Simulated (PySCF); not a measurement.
**Run report: BSiNH7O (charge −1), NMR shielding calculation**

- system: BSiNH7O, charge −1, SMILES N[BH2-]O[SiH3]
- method: GIAO PBE0/pcSseg-1 NMR shielding, non-relativistic, gas phase (PySCF 2.14.0)

The geometry comes from this level: GFN2-xTB. Figures and captions count atoms from 1; the log counts them from 0 in places.

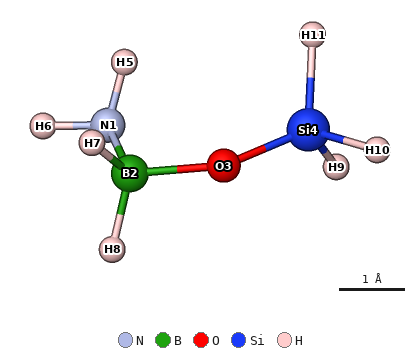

The structure (ball-and-stick view, seen at a tilt; atoms are numbered from 1 in the order of the input).

Summary

| quantity | value |
| --- | --- |
| outcome | converged |
| total energy | −448.292460 hartree |
| HOMO | −0.78 eV |
| LUMO | 5.33 eV |
| isotropic shielding, N | 230.9 ppm |
| isotropic shielding, B | 106.9 ppm |
| isotropic shielding, O | 308.2 ppm |
| isotropic shielding, Si | 427.5 ppm |
| isotropic shielding, H | 26.4 to 33.1 ppm |
| hardware | 1 CPU thread, shared host |
| wall time | 11 s |
| peak memory | 0.5 GiB |

Input file
```
{"job": {"kind": "nmr", "xc": "PBE0", "basis": "pcSseg-1"}, "charge": -1, "multiplicity": 1}
N     -1.512851     0.195267    -0.721855
B     -0.938321    -0.599076     0.473764
O      0.538141    -0.433393     0.522882
Si     1.712485     0.204127    -0.276910
H     -1.274518     1.176168    -0.606163
H     -2.527722     0.149704    -0.701240
H     -1.374792    -0.194766     1.561662
H     -1.192614    -1.782104     0.327320
H      1.946049    -0.289842    -1.655379
H      2.933449    -0.110825     0.507972
H      1.696118     1.687412    -0.418095
```

The first line tells a small driver script what to run in PySCF; the rest is the geometry in Å.

Launched with:
```bash
OMP_NUM_THREADS=1 python <driver script> task.json out
```

Output
```
coarse grid: 9200 points
cycle   1  E = -448.0876949671  dE =  2.039e-01  |g| = 8.924e-01  |ddm| = 2.764e+00
cycle   2  E = -447.6637208252  dE =  4.240e-01  |g| = 1.692e+00  |ddm| = 3.351e+00
cycle   3  E = -448.2590231109  dE = -5.953e-01  |g| = 1.589e-01  |ddm| = 2.485e+00
cycle   4  E = -448.2622384185  dE = -3.215e-03  |g| = 9.927e-02  |ddm| = 2.115e-01
cycle   5  E = -448.2641816967  dE = -1.943e-03  |g| = 1.076e-02  |ddm| = 9.398e-02
cycle   6  E = -448.2642089991  dE = -2.730e-05  |g| = 3.442e-03  |ddm| = 1.445e-02
cycle   7  E = -448.2642121322  dE = -3.133e-06  |g| = 4.532e-04  |ddm| = 4.019e-03
final grid: 82944 points
cycle   8  E = -448.2924460383  dE = -1.740e-05  |g| = 8.823e-03  |ddm| = 1.688e-02
cycle   9  E = -448.2924274496  dE =  1.859e-05  |g| = 1.340e-02  |ddm| = 1.734e-02
cycle  10  E = -448.2924602141  dE = -3.276e-05  |g| = 1.017e-03  |ddm| = 1.067e-02
cycle  11  E = -448.2924604470  dE = -2.329e-07  |g| = 2.323e-04  |ddm| = 1.296e-03
cycle  12  E = -448.2924604568  dE = -9.809e-09  |g| = 7.904e-05  |ddm| = 2.866e-04
cycle  13  E = -448.2924604581  dE = -1.291e-09  |g| = 1.185e-05  |ddm| = 6.393e-05
cycle  14  E = -448.2924604582  dE = -3.160e-11  |g| = 1.632e-06  |ddm| = 1.624e-05
```

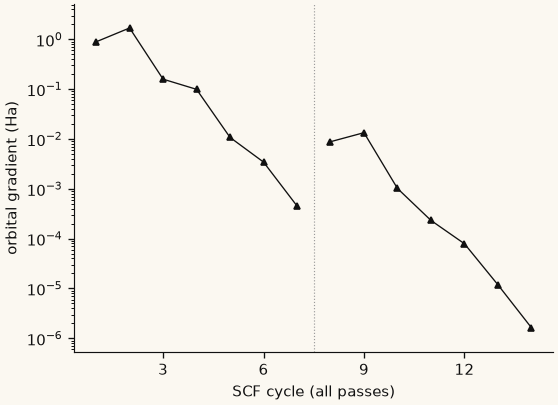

Convergence of the self-consistent field: orbital gradient against the SCF cycle. The dotted line marks the change from a coarse to the final integration grid. The first 7 cycles use a coarse grid, the final grid takes over at cycle 8, and the field converges after 14 cycles in all.

```
converged SCF energy = -448.2924604582

GIAO shielding tensors (ppm)
atom      isotropic    diamagn.    paramagn.     s11        s22        s33       span
  0 N      230.870     312.781     -81.911    190.270    235.287    267.054     76.785
  1 B      106.934     182.550     -75.617     98.767    104.192    117.842     19.075
  2 O      308.171     393.761     -85.590    221.963    331.423    371.125    149.162
  3 Si     427.542     878.726    -451.184    371.542    380.174    530.909    159.367
  4 H       33.024      32.450       0.573     26.697     32.552     39.823     13.126
  5 H       33.135      31.274       1.861     27.242     29.673     42.490     15.248
  6 H       27.855      30.178      -2.322     24.442     28.400     30.724      6.282
  7 H       28.382      29.990      -1.607     25.468     28.381     31.298      5.830
  8 H       26.443      29.356      -2.913     23.519     24.284     31.527      8.008
  9 H       26.840      29.324      -2.483     23.600     24.900     32.021      8.421
 10 H       26.626      29.838      -3.212     23.482     24.796     31.601      8.120
```

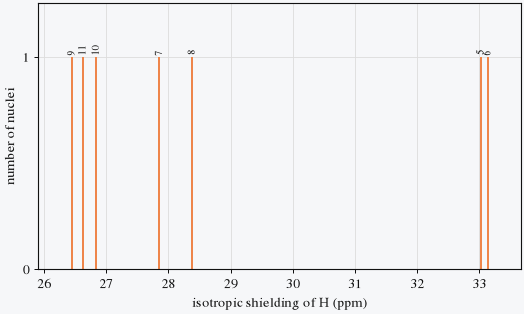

Isotropic shieldings of the hydrogen nuclei in this fixed geometry, labelled by atom number; shielding grows to the right, so chemical shift grows to the left. The least shielded is H9 (26.4 ppm), the most shielded H6 (33.1 ppm).

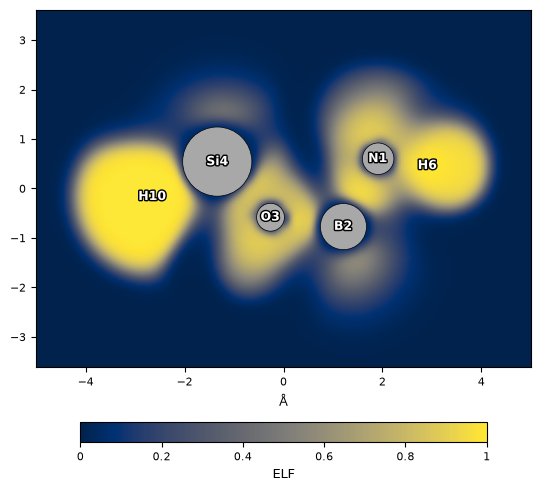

Electron localisation function on the plane of atoms B2, O3 and Si4. Grey discs, where drawn, cover atomic cores. B–N (1.55 Å): the ELF peaks at about 0.95 between the atoms (a shared but strongly polarised pair). Si–H (1.49 Å): the ELF climbs to about 1 towards the hydrogen.

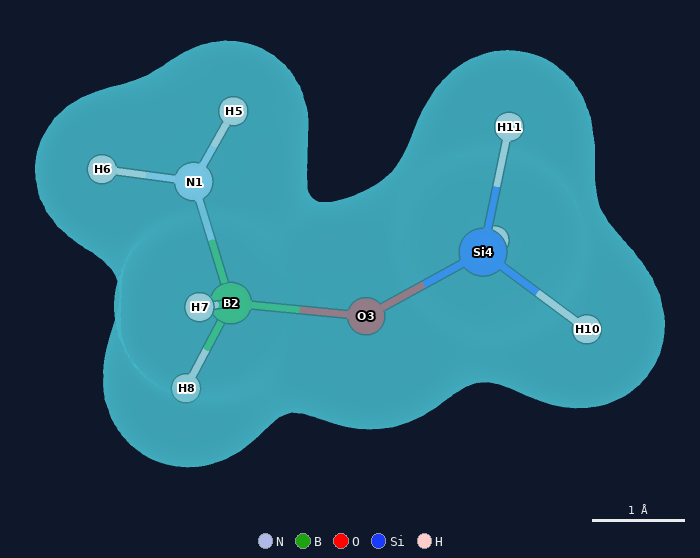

Isosurface of the electron density at 0.1 e/Å³ (cyan), seen at a tilt. At this value the surface is in one piece. On the grid the lowest density along these lines, outside the cores, is 0.97 e/Å³ (B–O, 1.49 Å), 1.1 e/Å³ (B–N, 1.55 Å), 1.1 e/Å³ (Si–O, 1.56 Å) and 2.2 e/Å³ (N–H, 1.02 Å).

Hardware used: one thread of Arm Neoverse V1. The machine was shared with other jobs.
